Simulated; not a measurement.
A series of calculations on BH3OCl2

**1. Relaxation**

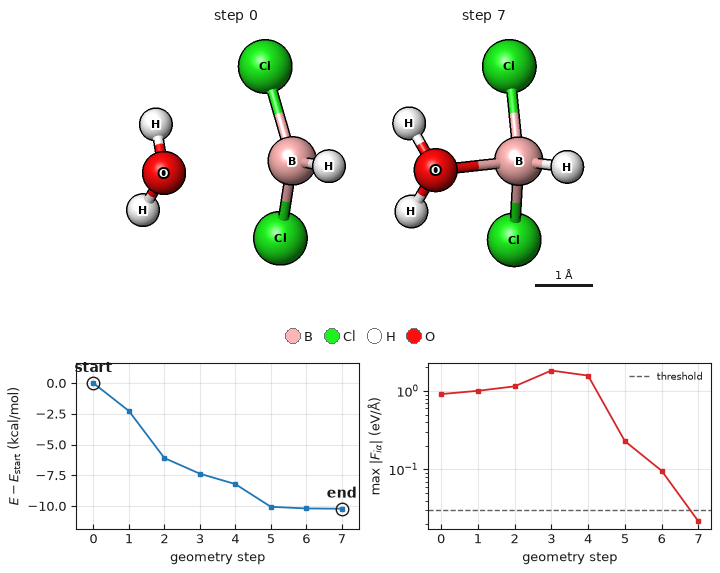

First and last geometry of a relaxation of BH3OCl2, with the history of the run. A ball-and-stick model, seen at a tilt.

The run was meant to prepare an end point of a later path (reaction) calculation, from a guessed geometry; whether the relaxed structure still is that end point isn't judged here.

Computed with an electronic-structure code, RKS PBE-D4/def2-SVP.

Input file:
```yaml
crystal:
  periodic: [false, false, false]
  atoms:
    - { symbol: B, position_ang: [0.001862, 0.308077, 0.057395] }
    - { symbol: Cl, position_ang: [-0.091119, 0.615471, 1.856216] }
    - { symbol: H, position_ang: [1.087589, 0.280334, -0.465716] }
    - { symbol: Cl, position_ang: [-1.473416, 0.386292, -0.896191] }
    - { symbol: O, position_ang: [-0.015473, -2.252955, 0.497601] }
    - { symbol: H, position_ang: [-0.92444, -2.382742, 0.162489] }
    - { symbol: H, position_ang: [-0.169104, -1.915677, 1.417206] }
basis:
  gaussian: { orbitals: def2-SVP }
hamiltonian:
  xc: pbe
  dispersion: d4
relax:
  f_tol: 0.03
  max_steps: 50
```

Launched with:
```bash
dft run input.yaml --threads 1 --pin off --max-ram 2048MiB --backend cpu --events-out ev --progress --plain --runs-dir out
```

Question: What do the curves and the structures tell?

Answer: It converged. After 7 geometry steps the energy has fallen by 10.2 kcal/mol. Largest force component: 0.91 eV/Å at the start, 0.022 eV/Å at the end. The largest move after the best rigid fit is that of O5, 0.49 Å. By element the largest moves are O 0.49 Å, B 0.44 Å, H 0.38 Å, Cl 0.27 Å. Near-neighbour distances that change, for instance: B1–O5 2.599 → 1.677 Å, B1–Cl4 1.758 → 1.839 Å, B1–Cl2 1.827 → 1.839 Å, O5–H6 0.977 → 0.988 Å. New bonds form, among them: B1–O5 (2.60 → 1.68 Å). Among the angles between lasting bonds that change: H3–B1–Cl4 121.4° → 115.1°, Cl2–B1–Cl4 118.9° → 114.8°, Cl2–B1–H3 118.5° → 115.0°. Cost: 18 s on 1 thread of Arm Neoverse V2, with other jobs on the host, peak memory 0.14 GiB.

Limits of the set-up: the start holds two separate molecules, 2.6 Å apart at their closest, whose relative position is a soft coordinate.

**2. Relaxation**

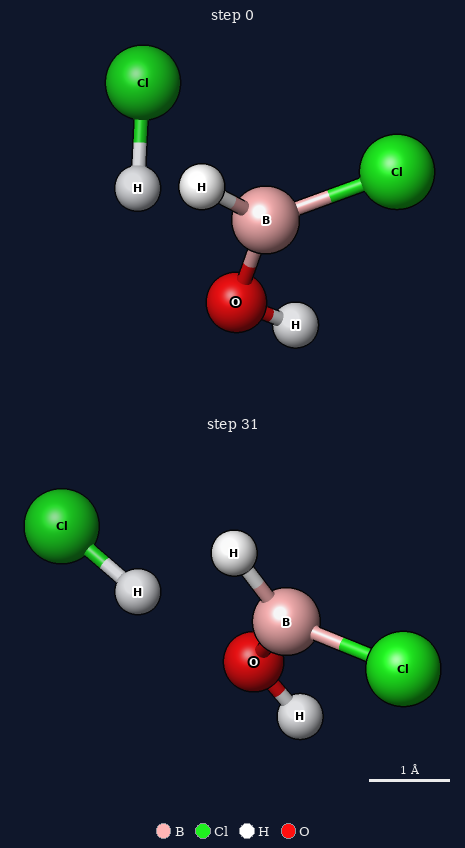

The structure of BH₃OCl₂ before (top) and after (bottom) a relaxation, at one scale.

A ball-and-stick model, seen from a free direction.

The run was meant to prepare an end point of a later path (reaction) calculation, from a guessed geometry; whether the relaxed structure still is that end point isn't judged here.

Computed with RKS PBE-D4/def2-SVP. (no spin polarisation; force threshold 0.03 eV/Å; at most 50 steps)

Summarise the run.

The largest move after the best rigid fit is that of a Cl atom, 1.40 Å. By element the largest moves are Cl 1.40 Å, O 0.73 Å, H 0.71 Å, B 0.29 Å. Some distances before and after: Cl–H 1.337 → 1.309 Å, B–O 1.384 → 1.360 Å. Bond angles that change, for instance: B–O–H 111.3° → 114.0°. The energy falls by 2.04 kcal/mol in 27 accepted moves (31 points after the start). Largest force component: 0.84 eV/Å at the start, 0.02 eV/Å at the end. The line search rejected the trial steps at points 5, 16, 23, 25 of the run, counted from 0. The forces were under the threshold at step 10 (counted from 0), but the run went on from there.

Limits of the set-up: the start holds two separate molecules, 2.2 Å apart at their closest, whose relative position is a soft coordinate.

**3. Path**

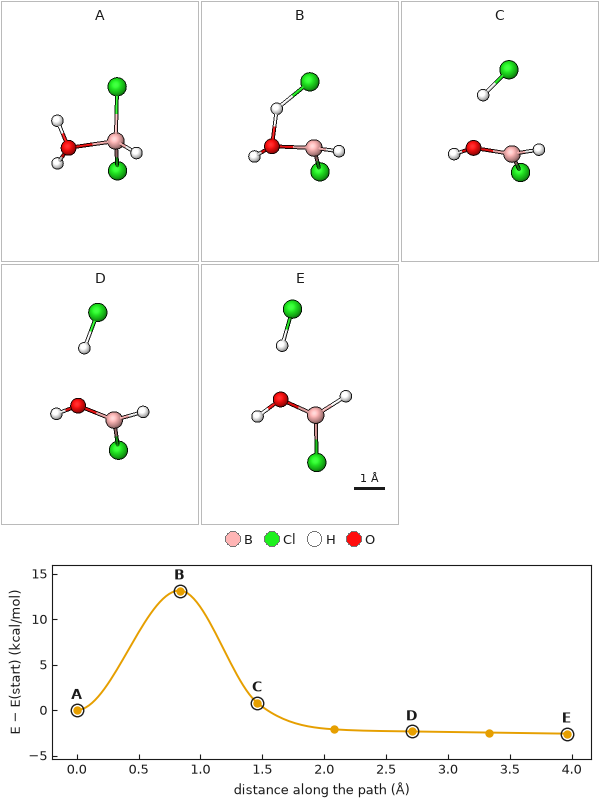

A search for the minimum-energy path of BH₃OCl₂ by the nudged elastic band. Images are numbered from 0 (start) to 6 (end). Frames A to E are images 0, 1, 2, 4, 6. Style: ball-and-stick. Shown at a tilt.

Computed with RKS PBE-D4/def2-SVP.

The input:
```yaml
crystal:
  periodic: [false, false, false]
  atoms:
    - { symbol: B, position_ang: [0.014109, -0.117608, 0.159269] }
    - { symbol: Cl, position_ang: [-0.078925, 0.534281, 1.876356] }
    - { symbol: H, position_ang: [1.050685, 0.110014, -0.418752] }
    - { symbol: Cl, position_ang: [-1.507748, 0.126471, -0.843172] }
    - { symbol: O, position_ang: [-0.020398, -1.772483, 0.425967] }
    - { symbol: H, position_ang: [-0.887713, -2.024568, 0.025376] }
    - { symbol: H, position_ang: [-0.154111, -1.817306, 1.403956] }
basis:
  gaussian: { orbitals: def2-SVP }
hamiltonian:
  xc: pbe
  dispersion: d4
neb:
  order_check: false
  images: 5
  f_tol: 0.05
  max_iterations: 60
  final_atoms:
    - { symbol: B, position_ang: [-0.30227883, -0.31855963, -0.56609372] }
    - { symbol: Cl, position_ang: [0.80599132, -0.53320167, 3.14308564] }
    - { symbol: H, position_ang: [0.44706062, 0.5853803, -0.28449885] }
    - { symbol: Cl, position_ang: [-1.11850733, -0.36354136, -2.13381527] }
    - { symbol: O, position_ang: [-0.51097702, -1.30549413, 0.3457799] }
    - { symbol: H, position_ang: [-1.13300587, -1.99848763, 0.04715279] }
    - { symbol: H, position_ang: [0.22761612, -1.02729489, 2.07738951] }
  initial_path:
    images:
      - { positions_ang: [[0.014109, -0.117608, 0.159269], [-0.078925, 0.534281, 1.876356], [1.050685, 0.110014, -0.418752], [-1.507748, 0.126471, -0.843172], [-0.020398, -1.772483, 0.425967], [-0.887713, -2.024568, 0.025376], [-0.154111, -1.817306, 1.403956]] }
      - { positions_ang: [[0.01675675, -0.08051515, 0.10686246], [-0.0486137, 0.3531075, 1.98824554], [1.05206229, 0.06158437, -0.47526865], [-1.53311019, 0.09810238, -0.87384676], [-0.09549235, -1.71763896, 0.4632879], [-0.81230011, -2.06564682, -0.05227569], [-0.1634037, -1.61019231, 1.4719952]] }
      - { positions_ang: [[0.0194045, -0.0434223, 0.05445591], [-0.01830239, 0.17193399, 2.10013509], [1.05343957, 0.01315474, -0.5317853], [-1.55847238, 0.06973375, -0.90452151], [-0.17058669, -1.66279493, 0.5006088], [-0.73688722, -2.10672563, -0.12992739], [-0.17269639, -1.40307862, 1.54003441]] }
      - { positions_ang: [[0.02205226, -0.00632946, 0.00204937], [0.01200891, -0.00923951, 2.21202463], [1.05481686, -0.03527489, -0.58830196], [-1.58383456, 0.04136513, -0.93519627], [-0.24568104, -1.60795089, 0.53792969], [-0.66147433, -2.14780445, -0.20757908], [-0.18198909, -1.19596494, 1.60807361]] }
      - { positions_ang: [[-0.08605811, -0.11040618, -0.18733166], [0.27666971, -0.18389356, 2.5223783], [0.85223144, 0.17161017, -0.48703425], [-1.42872549, -0.0936037, -1.33473593], [-0.33411303, -1.50713197, 0.47387976], [-0.81865151, -2.09803217, -0.12266846], [-0.04545402, -1.13974159, 1.76451224]] }
      - { positions_ang: [[-0.19416847, -0.21448291, -0.37671269], [0.54133052, -0.35854761, 2.83273197], [0.64964603, 0.37849524, -0.38576655], [-1.27361641, -0.22857253, -1.7342756], [-0.42254503, -1.40631305, 0.40982983], [-0.97582869, -2.0482599, -0.03775784], [0.09108105, -1.08351824, 1.92095088]] }
      - { positions_ang: [[-0.30227883, -0.31855963, -0.56609372], [0.80599132, -0.53320167, 3.14308564], [0.44706062, 0.5853803, -0.28449885], [-1.11850733, -0.36354136, -2.13381527], [-0.51097702, -1.30549413, 0.3457799], [-1.13300587, -1.99848763, 0.04715279], [0.22761612, -1.02729489, 2.07738951]] }
```

Run as
```bash
dft run input.yaml --threads 1 --pin off --max-ram 2048MiB --backend cpu --events-out ev --progress --plain --runs-dir out
```

**What happens along the path, and what is the barrier?**

The highest point, image 1, lies 13.1 kcal/mol above the start and 15.7 kcal/mol above the end; the end is at −2.6 kcal/mol relative to the start. Breaking: B–Cl (1.84 → 3.88 Å), H–O (0.99 → 1.90 Å). Forming: Cl–H (2.40 → 1.31 Å). The band converged in 15 iterations. The largest component of the band force went from 7.2 to 0.029 eV/Å. The climbing image converged on the top of the path. Its vibrational analysis gives one imaginary mode (828i cm⁻¹), as a transition state must have.
